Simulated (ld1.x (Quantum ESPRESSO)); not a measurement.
# Magnesium: generating and testing an ultrasoft potential

Aim: build the potential from the settings below, then test how well it stands in for the atom: other configurations, scattering, ghost states and the plane-wave cutoff that it needs.

Program: ld1.x (Quantum ESPRESSO) 7.5. Reference atom: LDA (PW92), scalar-relativistic, spherical and spin-unpolarised. All values are calculated.

**1. Settings**

The settings as typed:

```
element                 : magnesium (Mg, Z = 12)
type                    : ultrasoft
frozen core             : [He]
valence charge          : 10
reference configuration : 2s2 2p6 3s2 3p0
partial waves           : 2s (bound): rcut 1.05, rcutus 1.15 bohr; 3s (bound): rcut 1.05, rcutus 1.15 bohr; 2p (bound): rcut 1.05, rcutus 1.20 bohr; 3p (bound, empty): rcut 1.05, rcutus 1.20 bohr; 3d channel at 0.05 Ry: rcut 0.90, rcutus 1.05 bohr; 3d channel at 0.7 Ry: rcut 0.90, rcutus 1.05 bohr
local potential         : all-electron potential smoothed inside 1.05 bohr (lloc = -1)
core correction         : not asked for
augmentation charge     : PSQ, radius 0.90 bohr
```

An earlier all-electron run gives the scale for the radii.

All-electron outer shells of the reference configuration (LDA (PW92), scalar-relativistic, ld1.x):

| shell | level (eV) | outermost node (bohr) | outermost maximum (bohr) |
| --- | --- | --- | --- |
| 1s | -1253.42 | – | 0.09 |
| 2s | -79.30 | 0.18 | 0.55 |
| 2p | -46.73 | – | 0.48 |
| 3s | -4.78 | 0.90 | 2.53 |
| 3p | -1.37 | 0.96 | 3.50 |

**2. Generation**

Contents of Mg.in:

```
 &input
   title='Mg', zed=12., rel=1, dft='PW', iswitch=3,
   config='[Ne] 3s2 3p0 3d-2',
   nld=3, rlderiv=1.30, eminld=-8.0, emaxld=5.0, deld=0.04
 /
 &inputp
   pseudotype=3, tm=.true., lloc=-1, rcloc=1.05,
   nlcc=.false.,
   which_augfun='PSQ', rmatch_augfun=0.90,
   file_pseudopw='Mg.UPF', file_wfcaegen='ae.wfc', file_wfcncgen='nc.wfc', file_beta='beta', file_chi='chi', file_wfcusgen='us.wfc'
 /
6
2S  1  0   2.00   0.00  1.05  1.15  0.0
3S  2  0   2.00   0.00  1.05  1.15  0.0
2P  2  1   6.00   0.00  1.05  1.20  0.0
3P  3  1   0.00   0.00  1.05  1.20  0.0
3D  3  2  -2.00   0.05  0.90  1.05  0.0
3D  3  2  -2.00   0.70  0.90  1.05  0.0
 &test
   configts(1)='2s2 2p6 3s2 3p0'
 /
```

Command:

```console
ld1.x < Mg.in > Mg.out
```

Output in Mg.out (without the banner and most projector matrices):

```text
     Program LD1 v.7.5
     --------------------------- All-electron run ----------------------------

     Mg
     scalar relativistic calculation

     atomic number is 12.00
     dft =PW   lsd =0 sic =0 latt =0  beta=0.20 tr2=1.0E-14
     Exchange-correlation= PW
                           (   1   4   0   0   0   0   0)
     mesh =1129 r(mesh) = 100.99726 a.u. xmin = -7.00 dx = 0.01250
     1 Ry =  13.60569312 eV, c = 137.03599908

     n l     nl                  e(Ry)          e(Ha)          e(eV)
     1 0     1S 1( 2.00)       -92.1249       -46.0625     -1253.4232
     2 0     2S 1( 2.00)        -5.8282        -2.9141       -79.2969
     2 1     2P 1( 6.00)        -3.4343        -1.7171       -46.7260
     3 0     3S 1( 2.00)        -0.3515        -0.1757        -4.7819
     3 1     3P 1( 0.00)        -0.1010        -0.0505        -1.3739

     final scf error:  2.4E-15 reached in  23 iterations

     Etot =    -398.912282 Ry,    -199.456141 Ha,   -5427.478089 eV

     Ekin =     398.890850 Ry,     199.445425 Ha,    5427.186490 eV
     Encl =    -958.465253 Ry,    -479.232626 Ha,  -13040.584101 eV
     Eh   =     191.619128 Ry,      95.809564 Ha,    2607.111046 eV
     Exc  =     -30.957006 Ry,     -15.478503 Ha,    -421.191524 eV

     normalization and overlap integrals

     s(1S/1S) =  1.000000  <r> =   0.1311  <r2> =    0.0232  r(max) =   0.0854
     s(2S/2S) =  1.000000  <r> =   0.7008  <r2> =    0.5922  r(max) =   0.5502
     s(2P/2P) =  1.000000  <r> =   0.6908  <r2> =    0.6145  r(max) =   0.4796
     s(3S/3S) =  1.000000  <r> =   3.1315  <r2> =   11.5288  r(max) =   2.5284
     s(3P/3P) =  1.000000  <r> =   4.5280  <r2> =   24.7049  r(max) =   3.4994

     ------------------------ End of All-electron run ------------------------

     --------------------- Generating US pseudopotential ---------------------

      Generating local potential from pseudized AE potential:
      Matching radius rcloc =   1.0500

      Local pseudo, rcloc= 1.041 Estimated cut-off energy=    22.21 Ry
      Wfc-us  2S rcutus= 1.150  Estimated cut-off energy=    39.35 Ry
      Wfc-us  3S rcutus= 1.150  Estimated cut-off energy=    80.93 Ry
      Wfc-us  2P rcutus= 1.209  Estimated cut-off energy=    56.09 Ry
      Wfc-us  3P rcutus= 1.209  Estimated cut-off energy=   106.53 Ry
      Wfc-us  3D rcutus= 1.041  Estimated cut-off energy=    94.65 Ry
      Wfc-us  3D rcutus= 1.041  Estimated cut-off energy=    95.26 Ry

     Q pseudized with Bessel functions
     Expected ecutrho=     862.5620 due to l1=  0   l2=  0

     ------------------- End of pseudopotential generation -------------------

     [... the all-electron block is printed once more ...]


     Computing logarithmic derivative in   1.29546
     Computing logarithmic derivative in   1.29546
     Computing the partial wave expansion
     R is outside the sphere for l=    0 j= 0.00
     R is outside the sphere for l=    0 j= 0.00
     R is outside the sphere for l=    1 j= 0.00
     R is outside the sphere for l=    1 j= 0.00
     R is outside the sphere for l=    2 j= 0.00
     R is outside the sphere for l=    2 j= 0.00

     ---------------------- Testing the pseudopotential ----------------------

     Mg
     scalar relativistic calculation

     atomic number is 12.00   valence charge is 10.00
     dft =PW   lsd =0 sic =0 latt =0  beta=0.20 tr2=1.0E-14
     mesh =1129 r(mesh) = 100.99726 xmin = -7.00 dx = 0.01250

     n l     nl             e AE (Ry)        e PS (Ry)    De AE-PS (Ry)
     1 0     2S   1( 2.00)       -5.82821       -5.82820       -0.00002
     2 1     2P   1( 6.00)       -3.43430       -3.43423       -0.00007
     2 0     3S   1( 2.00)       -0.35146       -0.35145       -0.00001
     3 1     3P   1( 0.00)       -0.10098       -0.10098        0.00000

     eps = 5.0E-16  iter =  9

     Etot =    -398.912282 Ry,    -199.456141 Ha,   -5427.478089 eV
     Etotps =  -125.949378 Ry,     -62.974689 Ha,   -1713.628582 eV

     Ekin =      34.780674 Ry,      17.390337 Ha,     473.215176 eV
     Encl =    -253.310319 Ry,    -126.655159 Ha,   -3446.462464 eV
     Ehrt =      98.154102 Ry,      49.077051 Ha,    1335.454589 eV
     Ecxc =     -16.364018 Ry,      -8.182009 Ha,    -222.643814 eV
     Epseu=      10.790184 Ry,       5.395092 Ha,     146.807931 eV

     ---------------------- End of pseudopotential test ----------------------
```

It took 1.4 s on 1 thread of Neoverse-V2, shared host. (Generation and the later configuration tests together.)

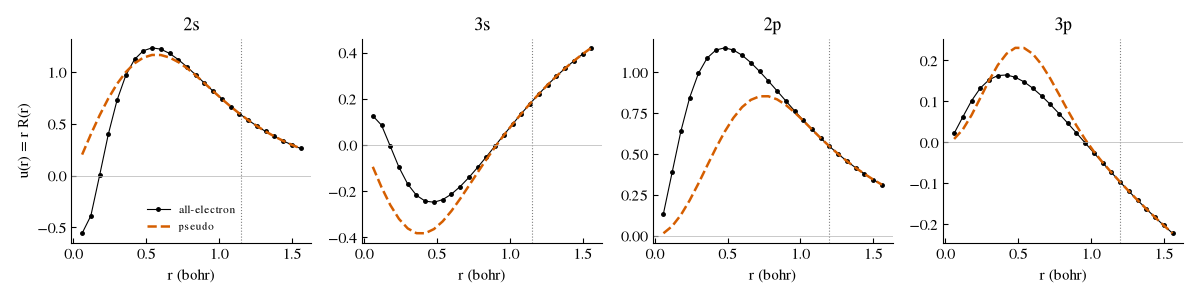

Bound waves of the atom and their pseudo partners (2s, 3s, 2p, 3p), with the matching radii dotted. The curves join 26 sampled radii.

**3. Testing the new file in other configurations**

Contents of Mg.test.in:

```
 &input
   title='Mg', zed=12., rel=1, dft='PW', iswitch=2,
   config='[Ne] 3s2 3p0 3d-2'
 /
 &test
   file_pseudo='Mg.UPF', nconf=10,
   configts(1)='2s2 2p6 3s2 3p0',
   configts(2)='2s2 2p6 3s1 3p0',
   configts(3)='2s2 2p6 3s0 3p0',
   configts(4)='2s2 2p6 3s1.5 3p0',
   configts(5)='2s1 2p6 3s2 3p0',
   configts(6)='2s2 2p6 3s0 3p1',
   configts(7)='2s2 2p5 3s2 3p0',
   configts(8)='2s2 2p6 3s1 3p1',
   configts(9)='2s2 2p6 3s1 3p0', lsdts(9)=1,
   configts(10)='2s2 2p6 3s1.5 3p0', lsdts(10)=1
 /
```

Command:

```console
ld1.x < Mg.test.in > Mg.test.out
```

Mg.test.out, the pseudopotential blocks:

```text
     ---------------------- Testing the pseudopotential ----------------------

     Mg
     scalar relativistic calculation

     atomic number is 12.00   valence charge is 10.00
     dft =PW   lsd =0 sic =0 latt =0  beta=0.20 tr2=1.0E-14
     mesh =1129 r(mesh) = 100.99726 xmin = -7.00 dx = 0.01250

     n l     nl             e AE (Ry)        e PS (Ry)    De AE-PS (Ry)
     1 0     2S   1( 2.00)       -5.82821       -5.82820       -0.00002
     2 1     2P   1( 6.00)       -3.43430       -3.43423       -0.00007
     2 0     3S   1( 2.00)       -0.35146       -0.35145       -0.00001
     3 1     3P   1( 0.00)       -0.10098       -0.10098        0.00000

     eps = 5.0E-16  iter =  9

     Etot =    -398.912282 Ry,    -199.456141 Ha,   -5427.478089 eV
     Etotps =  -125.949378 Ry,     -62.974689 Ha,   -1713.628582 eV

     Ekin =      34.780674 Ry,      17.390337 Ha,     473.215176 eV
     Encl =    -253.310319 Ry,    -126.655159 Ha,   -3446.462464 eV
     Ehrt =      98.154102 Ry,      49.077051 Ha,    1335.454589 eV
     Ecxc =     -16.364018 Ry,      -8.182009 Ha,    -222.643814 eV
     Epseu=      10.790184 Ry,       5.395092 Ha,     146.807931 eV

     ---------------------- End of pseudopotential test ----------------------

     ---------------------- Testing the pseudopotential ----------------------

     Mg
     [...]
     n l     nl             e AE (Ry)        e PS (Ry)    De AE-PS (Ry)
     1 0     2S   1( 2.00)       -6.49798       -6.49941        0.00143
     2 1     2P   1( 6.00)       -4.10303       -4.10933        0.00631  !
     2 0     3S   1( 1.00)       -0.84681       -0.84876        0.00196
     3 1     3P   1( 0.00)       -0.52621       -0.52591       -0.00030

     eps = 1.3E-15  iter = 12

     Etot =    -398.319308 Ry,    -199.159654 Ha,   -5419.410270 eV
     Etotps =  -125.355775 Ry,     -62.677888 Ha,   -1705.552211 eV
     dEtot_ae =       0.592974 Ry
     dEtot_ps =       0.593602 Ry,   Delta E=      -0.000629 Ry

     [...]
     ---------------------- End of pseudopotential test ----------------------

     ---------------------- Testing the pseudopotential ----------------------

     Mg
     [...]
     n l     nl             e AE (Ry)        e PS (Ry)    De AE-PS (Ry)
     1 0     2S   1( 2.00)       -7.31005       -7.32573        0.01568  !
     2 1     2P   1( 6.00)       -4.91253       -4.95201        0.03948  !
     2 0     3S   1( 0.00)       -1.31745       -1.34017        0.02271  !
     3 1     3P   1( 0.00)       -0.92631       -0.92768        0.00137

     eps = 5.2E-15  iter =  9

     Etot =    -397.213642 Ry,    -198.606821 Ha,   -5404.366921 eV
     Etotps =  -124.242315 Ry,     -62.121158 Ha,   -1690.402813 eV
     dEtot_ae =       1.698640 Ry
     dEtot_ps =       1.707063 Ry,   Delta E=      -0.008423 Ry

     [...]
     ---------------------- End of pseudopotential test ----------------------

     ---------------------- Testing the pseudopotential ----------------------

     Mg
     [...]
     n l     nl             e AE (Ry)        e PS (Ry)    De AE-PS (Ry)
     1 0     2S   1( 2.00)       -6.14285       -6.14297        0.00013
     2 1     2P   1( 6.00)       -3.74853       -3.75043        0.00190
     2 0     3S   1( 1.50)       -0.58989       -0.59034        0.00044
     3 1     3P   1( 0.00)       -0.30214       -0.30195       -0.00019

     eps = 9.0E-15  iter = 10

     Etot =    -398.677880 Ry,    -199.338940 Ha,   -5424.288895 eV
     Etotps =  -125.714889 Ry,     -62.857445 Ha,   -1710.438207 eV
     dEtot_ae =       0.234401 Ry
     dEtot_ps =       0.234488 Ry,   Delta E=      -0.000087 Ry

     [...]
     ---------------------- End of pseudopotential test ----------------------

     ---------------------- Testing the pseudopotential ----------------------

     Mg
     [...]
     n l     nl             e AE (Ry)        e PS (Ry)    De AE-PS (Ry)
     1 0     2S   1( 1.00)       -7.57872       -7.50599       -0.07273  !
     2 1     2P   1( 6.00)       -5.19898       -5.10088       -0.09810  !
     2 0     3S   1( 2.00)       -1.05028       -1.05122        0.00094
     3 1     3P   1( 0.00)       -0.66596       -0.65898       -0.00698  !

     eps = 8.0E-15  iter = 14

     Etot =    -392.229789 Ry,    -196.114894 Ha,   -5336.558136 eV
     Etotps =  -119.297457 Ry,     -59.648728 Ha,   -1623.124584 eV
     dEtot_ae =       6.682493 Ry
     dEtot_ps =       6.651921 Ry,   Delta E=       0.030572 Ry

     [...]
     ---------------------- End of pseudopotential test ----------------------

     ---------------------- Testing the pseudopotential ----------------------

     Mg
     [...]
     n l     nl             e AE (Ry)        e PS (Ry)    De AE-PS (Ry)
     1 0     2S   1( 2.00)       -6.62975       -6.64418        0.01443  !
     2 1     2P   1( 6.00)       -4.23305       -4.27014        0.03709  !
     2 0     3S   1( 0.00)       -0.90395       -0.92151        0.01756  !
     3 1     3P   1( 1.00)       -0.57865       -0.57964        0.00099

     eps = 1.3E-16  iter =  9

     Etot =    -397.996649 Ry,    -198.998324 Ha,   -5415.020267 eV
     Etotps =  -125.026772 Ry,     -62.513386 Ha,   -1701.075898 eV
     dEtot_ae =       0.915633 Ry
     dEtot_ps =       0.922605 Ry,   Delta E=      -0.006972 Ry

     [...]
     ---------------------- End of pseudopotential test ----------------------

     ---------------------- Testing the pseudopotential ----------------------

     Mg
     [...]
     n l     nl             e AE (Ry)        e PS (Ry)    De AE-PS (Ry)
     1 0     2S   1( 2.00)       -7.60542       -7.49713       -0.10828  !
     2 1     2P   1( 5.00)       -5.24272       -5.10321       -0.13951  !
     2 0     3S   1( 2.00)       -1.05038       -1.05758        0.00720  !
     3 1     3P   1( 0.00)       -0.66726       -0.65667       -0.01059  !

     eps = 4.2E-16  iter = 15

     Etot =    -394.601147 Ry,    -197.300574 Ha,   -5368.822115 eV
     Etotps =  -121.696439 Ry,     -60.848219 Ha,   -1655.764397 eV
     dEtot_ae =       4.311135 Ry
     dEtot_ps =       4.252939 Ry,   Delta E=       0.058195 Ry

     [...]
     ---------------------- End of pseudopotential test ----------------------

     ---------------------- Testing the pseudopotential ----------------------

     Mg
     [...]
     n l     nl             e AE (Ry)        e PS (Ry)    De AE-PS (Ry)
     1 0     2S   1( 2.00)       -5.97997       -5.98360        0.00363
     2 1     2P   1( 6.00)       -3.58486       -3.59447        0.00961  !
     2 0     3S   1( 1.00)       -0.42373       -0.42560        0.00187
     3 1     3P   1( 1.00)       -0.15627       -0.15608       -0.00019

     eps = 6.0E-15  iter = 15

     Etot =    -398.653474 Ry,    -199.326737 Ha,   -5423.956829 eV
     Etotps =  -125.689736 Ry,     -62.844868 Ha,   -1710.095976 eV
     dEtot_ae =       0.258808 Ry
     dEtot_ps =       0.259642 Ry,   Delta E=      -0.000834 Ry

     [...]
     ---------------------- End of pseudopotential test ----------------------

     ---------------------- Testing the pseudopotential ----------------------

     Mg
     [...]
     n l     nl             e AE (Ry)        e PS (Ry)    De AE-PS (Ry)
     1 0     2S   1( 1.00)       -6.49591       -6.47868       -0.01723  !
     2 1     2P   1( 3.00)       -4.10162       -4.09196       -0.00965  !
     2 0     3S   1( 1.00)       -0.88199       -0.89230        0.01031  !
     3 1     3P   1( 0.00)       -0.55465       -0.55414       -0.00050
     1 0     2S   2( 1.00)       -6.48619       -6.49265        0.00646  !
     2 1     2P   2( 3.00)       -4.09025       -4.05471       -0.03554  !
     2 0     3S   2( 0.00)       -0.77368       -0.76401       -0.00967  !
     3 1     3P   2( 0.00)       -0.46301       -0.46001       -0.00299

     eps = 3.9E-15  iter = 21

     Etot =    -398.343591 Ry,    -199.171796 Ha,   -5419.740660 eV
     Etotps =  -125.388265 Ry,     -62.694133 Ha,   -1705.994260 eV
     dEtot_ae =       0.568691 Ry
     dEtot_ps =       0.561112 Ry,   Delta E=       0.007578 Ry

     [...]
     ---------------------- End of pseudopotential test ----------------------

     ---------------------- Testing the pseudopotential ----------------------

     Mg
     [...]
     n l     nl             e AE (Ry)        e PS (Ry)    De AE-PS (Ry)
     1 0     2S   1( 1.00)       -6.14353       -6.13291       -0.01062  !
     2 1     2P   1( 3.00)       -3.74951       -3.74641       -0.00311
     2 0     3S   1( 1.00)       -0.60621       -0.61546        0.00925  !
     3 1     3P   1( 0.00)       -0.31451       -0.31475        0.00024
     1 0     2S   2( 1.00)       -6.13927       -6.14831        0.00904  !
     2 1     2P   2( 3.00)       -3.74460       -3.71969       -0.02491  !
     2 0     3S   2( 0.50)       -0.56948       -0.56205       -0.00743  !
     3 1     3P   2( 0.00)       -0.28670       -0.28515       -0.00154

     eps = 7.8E-15  iter = 27

     Etot =    -398.682442 Ry,    -199.341221 Ha,   -5424.350963 eV
     Etotps =  -125.722822 Ry,     -62.861411 Ha,   -1710.546129 eV
     dEtot_ae =       0.229840 Ry
     dEtot_ps =       0.226556 Ry,   Delta E=       0.003283 Ry

     [...]
     ---------------------- End of pseudopotential test ----------------------
```

The tests as a table, with energies relative to 2s2 2p6 3s2 3p0. Spin-polarised rows fill open shells by Hund's rule and count from the unpolarised reference.

```tsv
valence configuration	charge	ΔE all-electron (eV)	error AE − PS (meV)
2s2 2p6 3s1 3p0	+1	8.068	-8.6
2s2 2p6 3s0 3p0	+2	23.111	-115
2s2 2p6 3s1.5 3p0	+0.5	3.189	-1.2
2s1 2p6 3s2 3p0	+1	90.920	+416
2s2 2p6 3s0 3p1	+1	12.458	-95
2s2 2p5 3s2 3p0	+1	58.656	+792
2s2 2p6 3s1 3p1	0	3.521	-11
2s2 2p6 3s1 3p0 (spin-polarised)	+1	7.737	+103
2s2 2p6 3s1.5 3p0 (spin-polarised)	+0.5	3.127	+45
```

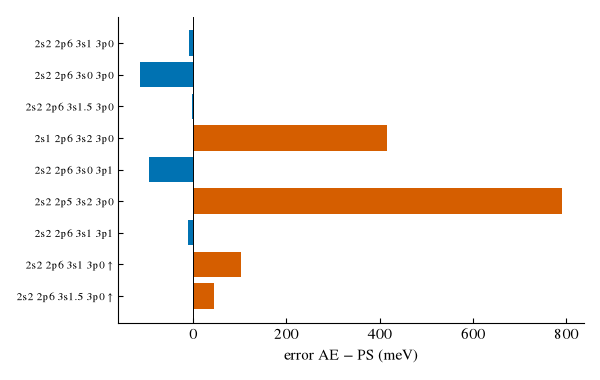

Error of the potential in each test configuration; ↑ marks spin-polarised tests.

**4. Scattering by logarithmic derivatives**

Taken from the files of the generation run. The phase is arctan(r·u′/u) with u = r·R, unwrapped, with energies in Ry. A pole is an energy at which the radial function vanishes at the test radius. The pseudo phase is shifted by a multiple of π to meet the all-electron one at the reference energy. Levels narrower than the energy grid can be missing from the poles. Left out: s, where the overlap operator is not positive , so their phases aren't trusted. The last column is the largest difference on the grid between −1 and +1 Ry.

| channel | radius (bohr) | reference (Ry) | poles AE | poles PS | window around the reference with phases within 0.05 rad (Ry) | largest difference near zero (rad) |
| --- | --- | --- | --- | --- | --- | --- |
| p | 1.29 | -0.10 | -2.49 | -2.49 | the whole range | 0.000 |
| d | 1.29 | 0.05 | none | none | the whole range | 0.000 |

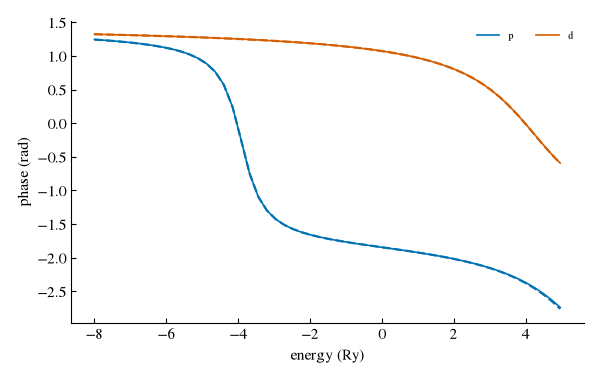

Phases by channel: all-electron solid, pseudo dashed.

**5. Plane-wave convergence, by spherical Bessel functions**

A separate test, outside the generator: the pseudo-atom's Hamiltonian at the reference potential is diagonalised in spherical Bessel functions j_l(qr) that vanish at 20 bohr, with q² up to the cutoff.

No cutoffs are read. The overlap operator is not positive in s (lowest eigenvalue -3.862), so the test is not defined there. The ghost test is not conclusive.

**6. Outcome**

```
                                                quantity                          value
                                                 cutoffs                 not determined
                                            bound ghosts                 not determined
         largest test error (AE − PS), unpolarised tests  +792 meV, for 2s2 2p5 3s2 3p0
largest phase difference near zero energy, channels read                      0.000 rad
         lowest eigenvalue of the overlap (Bessel basis)                     -3.862 (s)
               density cutoff estimated by the generator                         863 Ry
```

**Reading.** The overlap operator is not positive definite in s, so a plane-wave run would break down once the basis is large enough. By total energies transferability is poor: the largest error is 792 meV on 58.7 eV, for 2s2 2p5 3s2 3p0. That test lies far up in energy; among those under 40 eV, nearer to bonding, the largest error is 115 meV. No cutoffs are read. Ghosts could not be judged. Near zero energy the phases of the channels with partial waves that could be evaluated agree within 0.001 rad. These are tests on the free atom; a crystal test is still owed.
